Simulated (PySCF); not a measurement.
# What a change does: single-point calculation on CH2LaO

System: CH2LaO, charge +3.
Method of run A: RKS BP86, La lcecp-1-SVP with ECP46, O def2-SVP, C def2-SVP, H def2-SVP; non-relativistic Hamiltonian with a scalar-relativistic core potential; density fitting (PySCF 2.14.0).

Text and figures count atoms from 1; the logs count them from 0 in places.

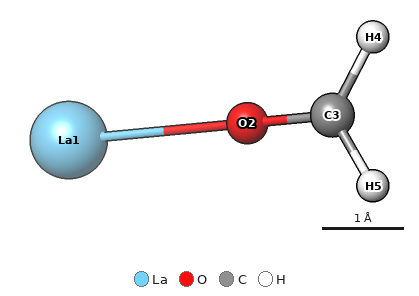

**Figure 1.** The input geometry (ball-and-stick view, seen at a tilt; atoms are numbered from 1 in the order of the input). Sticks mark near contacts. Bond lengths as drawn: C–H 1.10 Å, C–O 1.22 Å and La–O 2.56 Å.

### Input file, run A
```python
mol = gto.M(atom='''
La     0.00000     0.00000     0.00000
O      0.00000     0.00000     2.56000
C      0.00000     0.00000     3.78000
H      0.94000     0.00000     4.36000
H     -0.94000     0.00000     4.36000''',
    basis={'La': 'lcecp-1-SVP', 'O': 'def2-SVP', 'C': 'def2-SVP', 'H': 'def2-SVP'},
    ecp={'La': 'lcecp-1-SVP'},
    charge=3, spin=0)
mf = dft.RKS(mol, xc='B88,P86')
mf.grids.atom_grid = (50, 194)  # f atoms: at least (60, 302), unpruned
mf = mf.density_fit()  # La AutoAux, O def2-universal-JKFIT, C def2-universal-JKFIT, H def2-universal-JKFIT
mf.conv_tol = 1e-08; mf.max_cycle = 55
mf.kernel(dm0)
```

The script is an equivalent of the set-up of the self-consistent field. The run itself was carried out by a driver, which started from the orbitals of the step before it where there was one and computed the further properties.

Launched with:
```bash
OMP_NUM_THREADS=2 python <driver script>
```

Hardware: 2 threads of Arm Neoverse V2, 24 GiB of memory available, shared host.

### Output (run A)
```
init E= -136.183100138042
  HOMO = -1.36969194488035  LUMO = -1.29243883657073  gap/eV = 2.10216
cycle= 1 E= -142.824701428793  delta_E= -6.64  |g|= 2.92  |ddm|= 2.97
cycle= 2 E= -122.899462649295  delta_E= 19.9  |g|= 3.72  |ddm|= 5.86
cycle= 3 E= -136.723194101418  delta_E= -13.8  |g|= 4.92  |ddm|= 7.28
  HOMO = -1.04040261082193  LUMO = -1.03640119540598  gap/eV = 0.10888
cycle= 4 E= -138.757700362026  delta_E= -2.03  |g|= 3.43  |ddm|= 3.35
  HOMO = -1.15091926864662  LUMO = -1.14834955516764  gap/eV = 0.06993
cycle= 5 E= -139.243147101861  delta_E= -0.485  |g|= 3.13  |ddm|= 2.88
  HOMO = -1.22879312138219  LUMO = -1.08084951778797  gap/eV = 4.02575
cycle= 6 E= -143.377248432522  delta_E= -4.13  |g|= 2.49  |ddm|= 2.69
  HOMO = -1.25338915414683  LUMO = -1.10101743860043  gap/eV = 4.14625
cycle= 7 E= -143.95825398088  delta_E= -0.581  |g|= 1.89  |ddm|= 0.858
  HOMO = -0.939040231473637  LUMO = -0.769960765544344  gap/eV = 4.60089
cycle= 8 E= -144.597166370368  delta_E= -0.639  |g|= 0.924  |ddm|= 0.978
  HOMO = -0.789845291573991  LUMO = -0.78456642004717  gap/eV = 0.14365
cycle= 9 E= -144.253334035154  delta_E= 0.344  |g|= 0.969  |ddm|= 2.31
  HOMO = -0.812660895680574  LUMO = -0.731211804870591  gap/eV = 2.21634
cycle= 10 E= -144.795312436794  delta_E= -0.542  |g|= 0.105  |ddm|=  1.9
  HOMO = -0.793109815213688  LUMO = -0.738708486816999  gap/eV = 1.48034
cycle= 11 E= -144.798637426821  delta_E= -0.00332  |g|= 0.0915  |ddm|= 0.35
  HOMO = -0.799858531441123  LUMO = -0.736374547114528  gap/eV = 1.72749
cycle= 12 E= -144.801139649945  delta_E= -0.0025  |g|= 0.0179  |ddm|= 0.13
  HOMO = -0.799497137418255  LUMO = -0.737441597688293  gap/eV = 1.68862
cycle= 13 E= -144.801189619432  delta_E= -5e-05  |g|= 0.0076  |ddm|= 0.0243
  HOMO = -0.799870230231639  LUMO = -0.737013073163113  gap/eV = 1.71043
cycle= 14 E= -144.801211263846  delta_E= -2.16e-05  |g|= 0.00165  |ddm|= 0.0099
  HOMO = -0.800013807695743  LUMO = -0.736910207326838  gap/eV = 1.71714
cycle= 15 E= -144.801212355496  delta_E= -1.09e-06  |g|= 0.000153  |ddm|= 0.00308
  HOMO = -0.800002663807875  LUMO = -0.736894190543361  gap/eV = 1.71727
cycle= 16 E= -144.801212362657  delta_E= -7.16e-09  |g|= 3.51e-05  |ddm|= 0.000238
  HOMO = -0.79998953017248  LUMO = -0.736904415315871  gap/eV = 1.71663
Extra cycle  E= -144.801212355745  delta_E= 6.91e-09  |g|= 0.000147  |ddm|= 0.000285
converged SCF energy = -144.801212355745
```

For run B the input was changed thus:
```diff
-La     0.00000     0.00000     0.00000
-O      0.00000     0.00000     2.56000
-C      0.00000     0.00000     3.78000
-H      0.94000     0.00000     4.36000
-H     -0.94000     0.00000     4.36000''',
+La    -0.00000    -0.00000    -0.50912
+O      0.00000     0.00000     1.72379
+C     -0.00000     0.00000     2.99955
+H      0.97885    -0.00000     3.54909
+H     -0.97885     0.00000     3.54909''',
```

Predict how the results change.

With the same method and basis, run B lies 11.4 kcal/mol lower. The HOMO goes from −21.77 to −23.16 eV. The LUMO goes from −20.05 to −19.90 eV. The SCF takes 11 iterations against 16.

### Output (run B)
```
init E= -136.1396972676
  HOMO = -1.40785964841404  LUMO = -1.29129126475169  gap/eV = 3.17199
cycle= 1 E= -142.734960168869  delta_E= -6.6  |g|= 3.02  |ddm|= 2.99
cycle= 2 E= -124.837228371778  delta_E= 17.9  |g|= 4.92  |ddm|= 5.83
  HOMO = -1.14232319800149  LUMO = -1.05066029275251  gap/eV = 2.49427
cycle= 3 E= -144.25114868619  delta_E= -19.4  |g|= 1.33  |ddm|=  5.5
  HOMO = -0.864414537855561  LUMO = -0.723406088122115  gap/eV = 3.83704
cycle= 4 E= -144.386188733496  delta_E= -0.135  |g|= 1.44  |ddm|=  2.1
  HOMO = -0.849641356482492  LUMO = -0.762776775700794  gap/eV = 2.36371
cycle= 5 E= -144.807444063467  delta_E= -0.421  |g|= 0.164  |ddm|= 1.11
  HOMO = -0.860984929058059  LUMO = -0.726749146554619  gap/eV = 3.65274
cycle= 6 E= -144.817050468263  delta_E= -0.00961  |g|= 0.0772  |ddm|= 0.444
  HOMO = -0.849161766090017  LUMO = -0.730908306233957  gap/eV = 3.21784
cycle= 7 E= -144.819292307327  delta_E= -0.00224  |g|= 0.0182  |ddm|= 0.141
  HOMO = -0.851347845996482  LUMO = -0.731136116570508  gap/eV = 3.27113
cycle= 8 E= -144.819385415148  delta_E= -9.31e-05  |g|= 0.00588  |ddm|= 0.0268
  HOMO = -0.851082458362256  LUMO = -0.731435245211436  gap/eV = 3.25577
cycle= 9 E= -144.819396331673  delta_E= -1.09e-05  |g|= 0.000999  |ddm|= 0.00644
  HOMO = -0.850960140099019  LUMO = -0.731437954657821  gap/eV = 3.25236
cycle= 10 E= -144.819396626935  delta_E= -2.95e-07  |g|= 0.000106  |ddm|= 0.00121
  HOMO = -0.850962615591662  LUMO = -0.731439531473233  gap/eV = 3.25239
cycle= 11 E= -144.819396629265  delta_E= -2.33e-09  |g|= 1.81e-05  |ddm|= 7.79e-05
  HOMO = -0.850966893219187  LUMO = -0.731440470027065  gap/eV = 3.25248
Extra cycle  E= -144.819396628807  delta_E= 4.58e-10  |g|= 5.06e-05  |ddm|= 4.96e-05
converged SCF energy = -144.819396628807
```

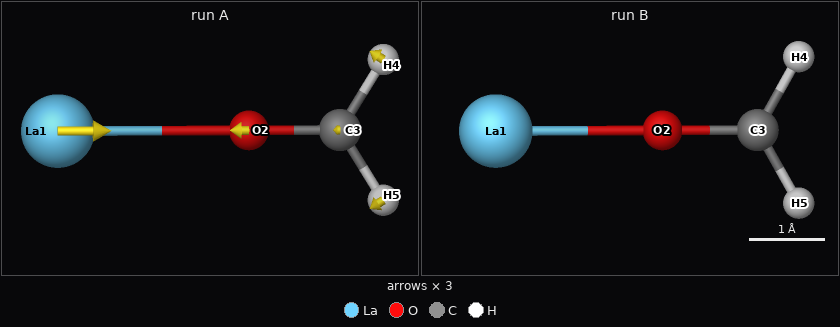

**Figure 2.** The two input geometries at one scale (ball-and-stick view, seen on its broad side). The yellow arrows on the first give the shifts of the atoms after the best rigid fit, magnified 3 times. The largest move after the best rigid fit is that of La1, 0.24 Å. By element the largest moves are La 0.24 Å, O 0.09 Å, H 0.07 Å, C 0.03 Å. Among the contacts that change: La1–O2 2.560 → 2.233 Å, O2–C3 1.220 → 1.276 Å, C3–H4 1.105 → 1.123 Å.

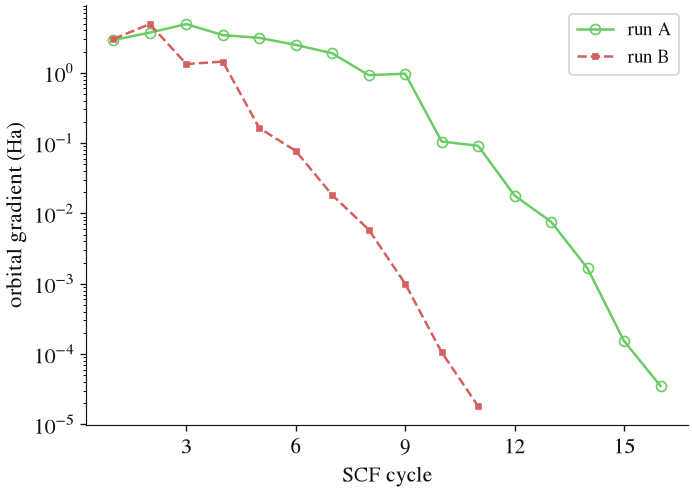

**Figure 3.** Convergence of the two runs: orbital gradient against the SCF cycle. Run A takes 16 cycles in all, and run B takes 11.

### The two runs side by side

| quantity | run A | run B |
| --- | --- | --- |
| outcome | converged | converged |
| total energy (hartree) | −144.801212 | −144.819397 |
| HOMO (eV) | −21.77 | −23.16 |
| LUMO (eV) | −20.05 | −19.90 |
| SCF iterations | 16 | 11 |
| basis functions | 71 | 71 |
| wall time (shared host) | 2.6 s | 1.1 s |
